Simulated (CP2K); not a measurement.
# A workflow on C3H4O (SMILES CC1=CO1)

Wanted: a geometry optimisation (PM6), then a geometry optimisation of C3H4O. 

The calculation is run with CP2K 2026.2.

1 further run of the same task is left out (it didn't finish).

## (1) Starting point

The species is C3H4O (8 atoms), meant as a singlet with charge 0. As SMILES, `CC1=CO1`. The coordinates come from a GFN2-xTB relaxation. The run starts from this shape.

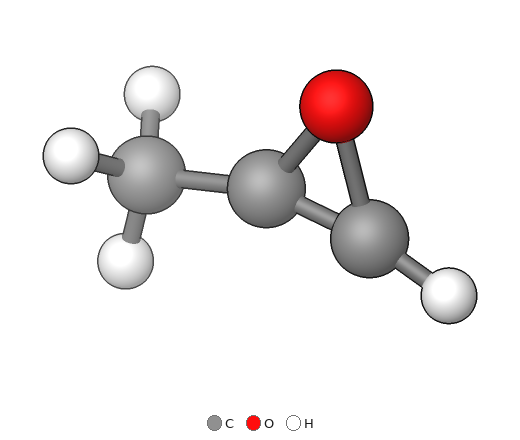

Viewed from a chosen angle; carbon grey, oxygen red, hydrogen white.

## (2) A structure relaxation at PM6 (run 1)

The input, job.inp:

```
&FORCE_EVAL
   METHOD Quickstep
   &DFT
      &QS
         METHOD PM6
         EPS_DEFAULT 1.0E-10
         &SE
            &COULOMB
               CUTOFF [angstrom] 50
               RC_RANGE [angstrom] 0
            &END COULOMB
            &EXCHANGE
               CUTOFF [angstrom] 50
               RC_RANGE [angstrom] 0
            &END EXCHANGE
         &END SE
      &END QS
      ! no periodic images
      &POISSON
         PERIODIC NONE
         POISSON_SOLVER ANALYTIC
      &END POISSON
      ! self-consistent field
      &SCF
         SCF_GUESS ATOMIC
         EPS_SCF 1.0E-07
         MAX_SCF 150
         ADDED_MOS 2
         &DIAGONALIZATION
            ALGORITHM STANDARD
         &END DIAGONALIZATION
         &MIXING
            METHOD DIRECT_P_MIXING
            ALPHA 0.4
         &END MIXING
      &END SCF
      &PRINT
         &MOMENTS
            PERIODIC F
            REFERENCE COM
            MAX_MOMENT 1
         &END MOMENTS
         &MULLIKEN OFF
         &END MULLIKEN
         &HIRSHFELD OFF
         &END HIRSHFELD
      &END PRINT
   &END DFT
   ! atoms, cell and kinds
   &SUBSYS
      &CELL
         ABC 18.6 20.2 18.2
         PERIODIC NONE
      &END CELL
      &COORD
         C     -0.408080     0.931950    -0.472760
         C      0.161830    -0.241270     0.162580
         C      0.312890    -1.459950     0.507100
         O      1.300530    -0.438020     1.013390
         H     -1.298550     0.656150    -1.032450
         H     -0.659550     1.670850     0.288090
         H      0.328390     1.377690    -1.141790
         H      0.262550    -2.497400     0.675840
      &END COORD
      &TOPOLOGY
         &CENTER_COORDINATES
         &END CENTER_COORDINATES
      &END TOPOLOGY
   &END SUBSYS
&END FORCE_EVAL

! ionic moves
&MOTION
   &GEO_OPT
      OPTIMIZER BFGS
      MAX_ITER 100
      MAX_FORCE 4.5E-04
      RMS_FORCE 3.0E-04
   &END GEO_OPT
   &PRINT
      &TRAJECTORY
         &EACH
            GEO_OPT 1
         &END EACH
      &END TRAJECTORY
      &FORCES ON
         &EACH
            GEO_OPT 1
         &END EACH
      &END FORCES
      &RESTART OFF
      &END RESTART
      &RESTART_HISTORY OFF
      &END RESTART_HISTORY
   &END PRINT
&END MOTION

&GLOBAL
   PROJECT_NAME job
   RUN_TYPE GEO_OPT
   PRINT_LEVEL LOW
&END GLOBAL
```

Launch:

```sh
$ OMP_NUM_THREADS=1 cp2k.psmp job.inp > job.out
```

The program printed:

```text
CP2K| version string:                                       CP2K version 2026.2
 CP2K| Input file name                                                   job.inp

 GLOBAL| Basis set file name                                           BASIS_SET
 GLOBAL| Potential file name                                           POTENTIAL
 GLOBAL| Coordinate file name                                      __STD_INPUT__
 GLOBAL| Method name                                                        CP2K
 GLOBAL| Project name                                                        job
 GLOBAL| Run type                                                        GEO_OPT
 GLOBAL| FFT library                                                       FFTW3
 GLOBAL| Diagonalization library                                       ScaLAPACK
 GLOBAL| Global print level                                                  LOW
 GLOBAL| Total number of message passing processes                             1
 GLOBAL| Number of threads for this process                                    1
 GLOBAL| CPU model name                                                  UNKNOWN

 GENERATE|  Preliminary Number of Bonds generated:                             0
 GENERATE|  Achieved consistency in connectivity generation.

                                   2008 - 2015

 SEMIEMPIRICAL|                             Coulomb Integral cutoff/taper values
 SEMIEMPIRICAL| Cutoff [a.u.]                                             94.486
 SEMIEMPIRICAL| Taper  [a.u.]                                             94.486
 SEMIEMPIRICAL| Range  [a.u.]                                              0.000

 SEMIEMPIRICAL|                            Exchange Integral cutoff/taper values
 SEMIEMPIRICAL| Cutoff [a.u.]                                             94.486
 SEMIEMPIRICAL| Taper  [a.u.]                                             94.486
 SEMIEMPIRICAL| Range  [a.u.]                                              0.000

 TOTAL NUMBERS AND MAXIMUM NUMBERS

  Total number of            - Atomic kinds:                                   3
                             - Atoms:                                          8
                             - Shell sets:                                    12
                             - Shells:                                        12
                             - Primitive Cartesian functions:                 72
                             - Cartesian basis functions:                     20
                             - Spherical basis functions:                     20

  Maximum angular momentum of the orbital basis functions:                     1

 SCF PARAMETERS         Density guess:                                    ATOMIC
                        --------------------------------------------------------
                        max_scf:                                             150
                        max_scf_history:                                       0
                        max_diis:                                              4
                        --------------------------------------------------------
                        eps_scf:                                        1.00E-07
                        eps_scf_history:                                0.00E+00
                        eps_diis:                                       1.00E-01
                        eps_eigval:                                     1.00E-05
                        --------------------------------------------------------
                        level_shift [a.u.]:                             0.000000
                        added MOs                                         2    0
                        --------------------------------------------------------
                        Mixing method:                           DIRECT_P_MIXING
                        --------------------------------------------------------
                        No outer SCF

 BFGS| Use rational function optimization for step estimation:                NO
 BFGS| Use model Hessian for initial guess:                                  YES
 BFGS| Restart Hessian:                                                       NO
 BFGS| Trust radius:                                                       0.472

 *******************************************************************************
 ***                     STARTING GEOMETRY OPTIMIZATION                      ***
 ***                                   BFGS                                  ***
 *******************************************************************************

 Extrapolation method: initial_guess

 Number of electrons:                                                         22
 Number of occupied orbitals:                                                 11
 Number of molecular orbitals:                                                13

 Number of orbital functions:                                                 20
 Number of independent orbital functions:                                     20

 SCF WAVEFUNCTION OPTIMIZATION

[... 35 lines left out ...]
  Heat of formation [kcal/mol]:                                41.92539526142138
[... 4 lines left out ...]
 SE_DIPOLE| Derivative [a.u.]       0.00000000       0.00000000       0.00000000
[... 49 lines left out ...]
  Total energy [eV]:                                         -709.81377641844801
[... 6 lines left out ...]
 SE_DIPOLE| Moment [Debye]          2.49100703      -0.57560672       1.89011033
[... 18 lines left out ...]
 OPT| Maximum step size is converged                                          NO
[... 7 lines left out ...]
 OPT| Maximum gradient is converged                                           NO
[... 41 lines left out ...]
  *** SCF run converged in    16 steps ***
[... 12 lines left out ...]
 SE_DIPOLE| Moment [a.u.]           0.98776882      -0.24610451       0.75283176
[... 18 lines left out ...]
 OPT| Convergence limit for maximum step size                       0.0030000000
[... 7 lines left out ...]
 OPT| Convergence limit for maximum gradient                        0.0004500000
[... 23 lines left out ...]
  Step     Update method      Time    Convergence         Total energy    Change
[... 28 lines left out ...]
 SE_DIPOLE| Dipole type                                             non-periodic
[... 9 lines left out ...]
 OPT| Total energy [hartree]                                      -26.0853699532
[... 14 lines left out ...]
 OPT| RMS step size is converged                                              NO
[... 7 lines left out ...]
 OPT| RMS gradient is converged                                               NO
[... 45 lines left out ...]
  Heat of formation [kcal/mol]:                                40.40242462478761
[... 4 lines left out ...]
 SE_DIPOLE| Derivative [a.u.]       0.00000000       0.00000000       0.00000000
[... 20 lines left out ...]
 OPT| Convergence limit for RMS step size                           0.0015000000
[... 7 lines left out ...]
 OPT| Convergence limit for RMS gradient                            0.0003000000
[... 40 lines left out ...]
  Total energy [eV]:                                         -709.81973582705632
[... 6 lines left out ...]
 SE_DIPOLE| Moment [Debye]          2.51171049      -0.60495905       1.91052727
[... 18 lines left out ...]
 OPT| Maximum step size is converged                                          NO
[... 7 lines left out ...]
 OPT| Maximum gradient is converged                                           NO
[... 39 lines left out ...]
  *** SCF run converged in    14 steps ***
[... 12 lines left out ...]
 SE_DIPOLE| Moment [a.u.]           0.98747419      -0.23141025       0.74965740
[... 18 lines left out ...]
 OPT| Convergence limit for maximum step size                       0.0030000000
[... 7 lines left out ...]
 OPT| Convergence limit for maximum gradient                        0.0004500000
[... 23 lines left out ...]
  Step     Update method      Time    Convergence         Total energy    Change
[... 26 lines left out ...]
 SE_DIPOLE| Dipole type                                             non-periodic
[... 9 lines left out ...]
 OPT| Total energy [hartree]                                      -26.0854087744
[... 14 lines left out ...]
 OPT| RMS step size is converged                                              NO
[... 7 lines left out ...]
 OPT| RMS gradient is converged                                              YES
[... 45 lines left out ...]
  Heat of formation [kcal/mol]:                                40.38630502096673
[... 4 lines left out ...]
 SE_DIPOLE| Derivative [a.u.]       0.00000000       0.00000000       0.00000000

 ENERGY| Total FORCE_EVAL ( QS ) energy [hartree]            -26.085409676289970

 OPT| **************************************************************************
 OPT| Step number                                                              8
 OPT| Optimization method                                                   BFGS
 OPT| Total energy [hartree]                                      -26.0854096763
 OPT| Effective energy change [hartree]                            -0.0000009019
 OPT| Predicted energy change [hartree]                            -0.0000006550
 OPT| Scaling factor                                                0.0000000000
 OPT| Step size                                                     0.0011967444
 OPT| Trust radius                                                  0.4724315332
 OPT| Decrease in energy                                                     YES
 OPT| Used time [s]                                                        0.022
 OPT|
 OPT| Maximum step size                                             0.0011967444
 OPT| Convergence limit for maximum step size                       0.0030000000
 OPT| Maximum step size is converged                                         YES
 OPT|
 OPT| RMS step size                                                 0.0005796984
 OPT| Convergence limit for RMS step size                           0.0015000000
 OPT| RMS step size is converged                                             YES
 OPT|
 OPT| Maximum gradient                                              0.0001905262
 OPT| Convergence limit for maximum gradient                        0.0004500000
 OPT| Maximum gradient is converged                                          YES
 OPT|
 OPT| RMS gradient                                                  0.0000899832
 OPT| Convergence limit for RMS gradient                            0.0003000000
 OPT| RMS gradient is converged                                              YES
 OPT| **************************************************************************
 OPT| Estimated peak process memory after this step [MiB]                    139

 *******************************************************************************
 ***                    GEOMETRY OPTIMIZATION COMPLETED                      ***
 *******************************************************************************

 write_final_structure: Optimization converged, writing XYZ file gladly:
  job-FINAL-1_8.xyz

 write_final_structure: Optimization converged, writing CIF file gladly:
  job-FINAL-1_8.cif

 write_final_structure: Done!

                    Reevaluating energy at the minimum

 Extrapolation method: ASPC

 Number of electrons:                                                         22
 Number of occupied orbitals:                                                 11
 Number of molecular orbitals:                                                13

 Number of orbital functions:                                                 20
 Number of independent orbital functions:                                     20

 SCF WAVEFUNCTION OPTIMIZATION

  Step     Update method      Time    Convergence         Total energy    Change
  ------------------------------------------------------------------------------
     1 P_Mix/Diag. 0.40E+00    0.0     0.00031317       -26.0854089357 -2.61E+01
     2 P_Mix/Diag. 0.40E+00    0.0     0.00024472       -26.0854091548 -2.19E-07
     3 DIIS/Diag.  0.32E-04    0.0     0.00032323       -26.0854093188 -1.64E-07
     4 DIIS/Diag.  0.11E-04    0.0     0.00002055       -26.0854096746 -3.56E-07
     5 DIIS/Diag.  0.18E-04    0.0     0.00001280       -26.0854096720  2.60E-09
     6 DIIS/Diag.  0.14E-04    0.0     0.00003782       -26.0854096738 -1.81E-09
     7 DIIS/Diag.  0.43E-06    0.0     0.00000192       -26.0854096763 -2.47E-09
     8 DIIS/Diag.  0.24E-06    0.0     0.00000135       -26.0854096763 -7.93E-12
     9 DIIS/Diag.  0.10E-06    0.0     0.00000044       -26.0854096763 -2.22E-12
    10 DIIS/Diag.  0.61E-07    0.0     0.00000011       -26.0854096763 -2.49E-13
    11 DIIS/Diag.  0.50E-07    0.0     0.00000035       -26.0854096763 -5.68E-14
    12 DIIS/Diag.  0.78E-07    0.0     0.00000028       -26.0854096763  1.14E-13
    13 DIIS/Diag.  0.53E-07    0.0     0.00000009       -26.0854096763 -1.07E-13

  *** SCF run converged in    13 steps ***

  Core-core repulsion energy [eV]:                           1329.84999665662599
  Core Hamiltonian energy [eV]:                             -1162.10171289239861
  Two-electron integral energy [eV]:                        -1755.13675904255933
  Electronic energy [eV]:                                   -2039.67009241367850

  Total energy [eV]:                                         -709.82009575705217

  Atomic reference energy [eV]:                               711.57141155906982
  Heat of formation [kcal/mol]:                                40.38630502098903

 SE_DIPOLE| Dipole type                                             non-periodic
 SE_DIPOLE| Moment [a.u.]           0.98807997      -0.22681226       0.74901149
 SE_DIPOLE| Moment [Debye]          2.51144853      -0.57649922       1.90379712
 SE_DIPOLE| Derivative [a.u.]       0.00000000       0.00000000       0.00000000

 ENERGY| Total FORCE_EVAL ( QS ) energy [hartree]            -26.085409676289892

 MEMORY| Estimated peak process memory [MiB]                                 139

 -------------------------------------------------------------------------------
 -                                                                             -
 -                                T I M I N G                                  -
 -                                                                             -
 -------------------------------------------------------------------------------
 SUBROUTINE                       CALLS  ASD         SELF TIME        TOTAL TIME
                                MAXIMUM       AVERAGE  MAXIMUM  AVERAGE  MAXIMUM
 CP2K                                 1  1.0    0.002    0.002    0.268    0.268
 cp_geo_opt                           1  2.0    0.000    0.000    0.261    0.261
 geoopt_bfgs                          1  3.0    0.002    0.002    0.261    0.261
 cp_eval_at                          10  4.0    0.001    0.001    0.252    0.252
 qs_energies                         10  5.9    0.000    0.000    0.237    0.237
 qs_forces                            9  5.0    0.001    0.001    0.231    0.231
 scf_env_do_scf                      10  6.9    0.000    0.000    0.218    0.218
 scf_env_do_scf_inner_loop          143  7.9    0.007    0.007    0.217    0.217
 qs_scf_new_mos                     143  8.9    0.001    0.001    0.152    0.152
 calculate_dm_sparse                152  9.9    0.001    0.001    0.101    0.101
 cp_dbcsr_plus_fm_fm_t              152 10.9    0.002    0.002    0.101    0.101
 dbcsr_multiply_generic             152 11.9    0.005    0.005    0.076    0.076
 rebuild_ks_matrix                  152  9.7    0.000    0.000    0.048    0.048
 build_se_fock_matrix               152 10.7    0.001    0.001    0.048    0.048
 qs_ks_update_qs_env                143  8.9    0.000    0.000    0.046    0.046
 -------------------------------------------------------------------------------

 -------------------------------------------------------------------------------
```

It took 0.52 s on 1 thread of Arm Neoverse V1, shared host.

Step by step:

```csv
step,energy from the first frame kept (eV),largest force (eV/Å)
1,0.0000,0.4124
2,-0.0046,0.1189
3,-0.0052,0.0711
4,-0.0056,0.0796
5,-0.0060,0.0667
6,-0.0062,0.0409
7,-0.0063,0.0186
8,-0.0063,0.0134
9,-0.0063,0.0134
```

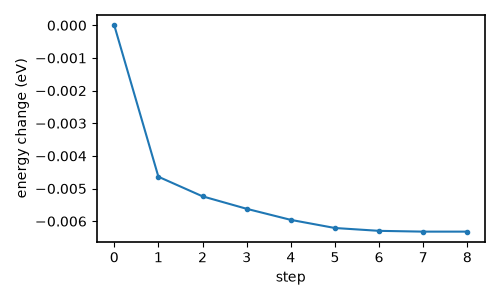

Energy along the run.

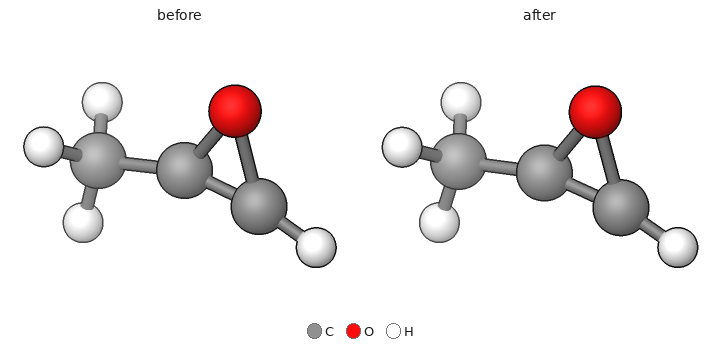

Before and after, at one scale.

After the run. Bond lengths: C1–C2 1.441 Å, C2–C3 1.303 Å, C2–O4 1.461 Å, C3–O4 1.514 Å, C1–H5 1.103 Å, C1–H6 1.107 Å, C1–H7 1.107 Å, C3–H8 1.039 Å. Some angles: C1–C2–C3 162.2°, C1–C2–O4 131.7°, C3–C2–O4 66.1°, C2–C3–O4 62.0°, C2–O4–C3 51.9°, C2–C1–H5 112.4°, C2–C1–H6 111.1°, C2–C1–H7 111.1°, C2–C3–H8 167.7°, O4–C3–H8 130.4°.

(Part 1 of 2 ends here.)
